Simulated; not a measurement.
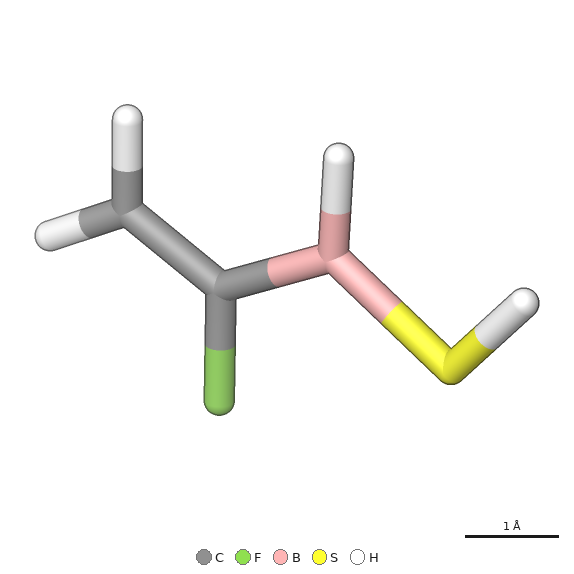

The picture shows a molecular structure as a stick model. Every bond is drawn as one stick, whatever its order.

Description:

Formula C₂H₄BFS. SMILES: `C=C(F)BS`. It has no ring. Among its groups: alkene, C–F bond, B–H bond. This geometry has Cs symmetry. All atoms lie on one plane. Coordination: 2 C trigonal planar; 1 B trigonal planar; 1 S bent.

More results for the same structure follow; atom numbers are the same in all pictures, views and colours differ. The computed structure is the end point of a PBE0-D4/def2-TZVP optimisation.

## Thermal motion

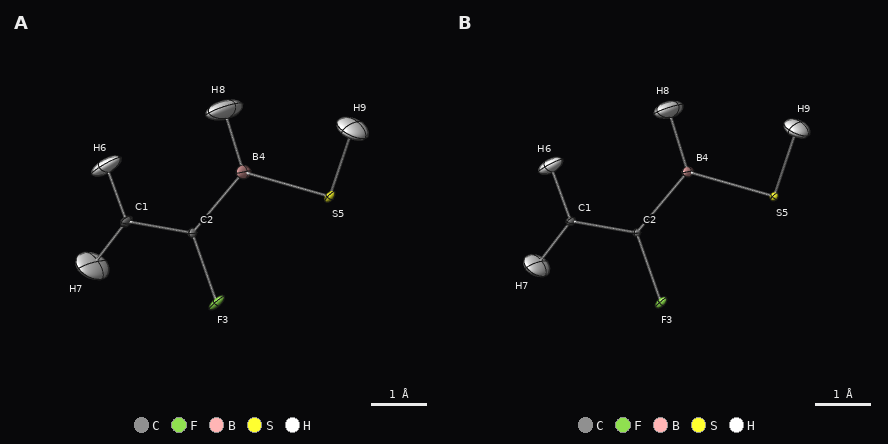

Displacement ellipsoids at the 50 % level, from the internal vibrations of the free molecule (harmonic, no overall translation or rotation; no half-axis is drawn under 0.075 Å). Vibrations computed with RKS PBE0-D4/def2-TZVP. One panel is for 298 K, the other for 600 K.

Which panel is for 600 K?

Answer. A.

How much does the mean-square displacement of F3 grow, and why?

Answer. U_eq goes from 0.0038 to 0.0072 Å², a factor of 1.9. Modes below kT (417 cm⁻¹ at 600 K) grow about in proportion to T, and the lowest lies at 103 cm⁻¹; the mean-square amplitude of a mode is its zero-point value times coth(ħω/2kT), which comes close to 1 only above about 3kT.

## Dipole moment

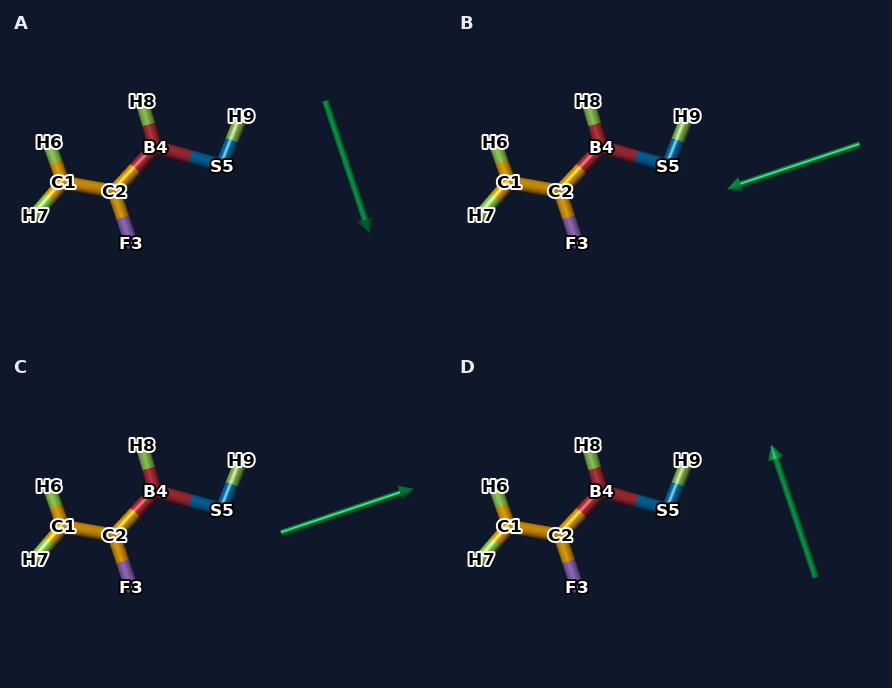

The same molecule four times, each with an arrow. Properties computed with RKS ωB97M-V/def2-TZVPP.

Which arrow points along the dipole moment, from the negative to the positive end?

Answer. D. The dipole moment is 1.86 D; it points from the side of F3 to the side of H8 (the outermost atoms at the two ends).

## Charges

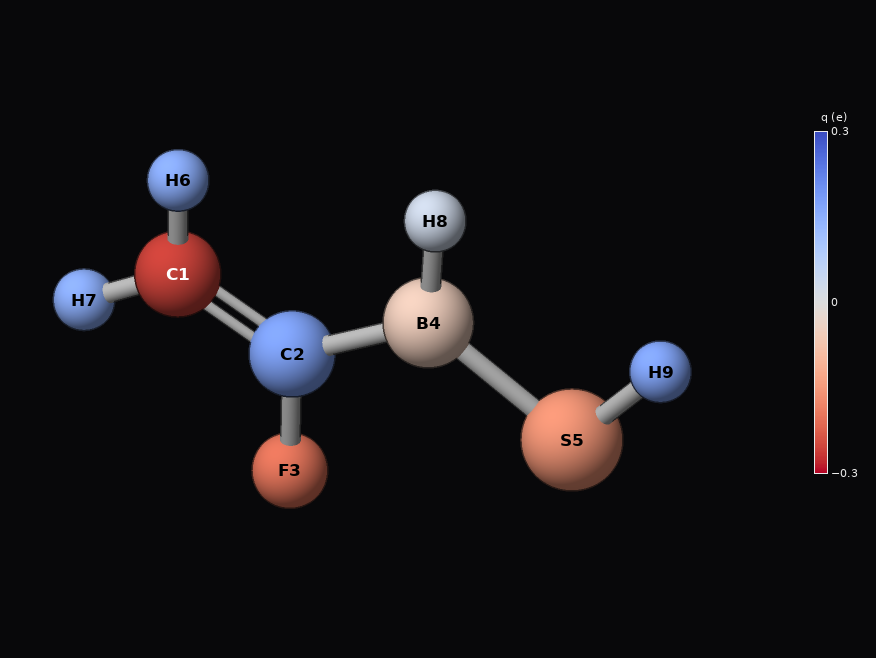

Atoms are coloured by their Mulliken charges. Method: RKS PBE0-D4/def2-TZVP.

Give the Mulliken charges atom by atom.

```csv
atom,value (e)
C1,−0.25
C2,0.17
F3,−0.20
B4,−0.05
S5,−0.15
H6,0.15
H7,0.15
H8,0.03
H9,0.16
```

Mulliken values depend strongly on the basis set and can even reverse the polarity of a bond.

Wall times with 9 atoms in the input: wB97M-V/def2-TZVPP single point, 17 s; PBE0-D4/def2-TZVP relaxation, 39 s; PBE0-D4/def2-TZVP vibrational analysis, 2.9 min. They ran on 2 threads of Arm Neoverse V1. Launch command: `dft run in.yaml --threads 2 --pin off --events-out ev --progress --plain --max-ram 4352MiB`. This isn't a like-for-like benchmark. The hosts were shared, so the times are rough. The program was a development build.
